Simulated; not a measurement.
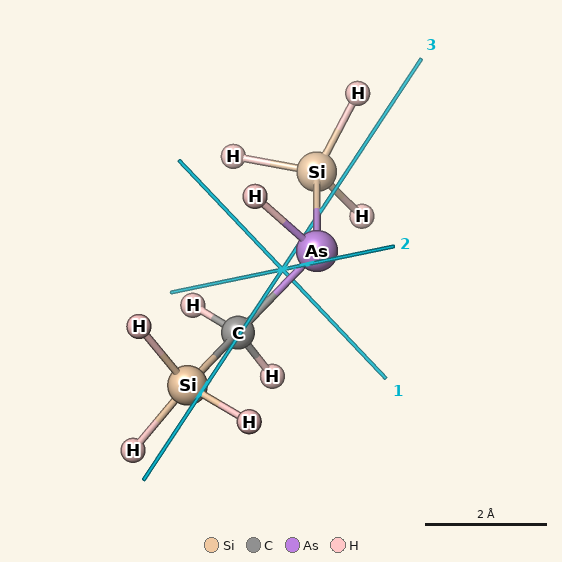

The three principal axes of inertia are drawn and numbered. Depth is shown by fading: the farther an atom, the more it takes the colour of the background. Computed geometry: PBE0-D4/def2-TZVP optimisation. No frequency run is at hand to confirm it as a minimum. Masses are those of the most abundant isotopes; constants are for the rigid equilibrium geometry.

**Which line is the a axis (least moment of inertia), which b and which c?**

a is line 3, b is line 2, c is line 1; the moments are 82.3, 432, 489 u Å².

**Classify the rotor and give the rotational constants (GHz).**

An asymmetric top (C1): A = 6.14, B = 1.17, C = 1.03 GHz. Ray's parameter κ is −0.95, close to the prolate limit.

Timing: the PBE0-D4/def2-TZVP relaxation behind this (13 atoms in its input) needed 89 s on 4 threads of Arm Neoverse V1. The host was shared, so the time is rough. The program was a development build.
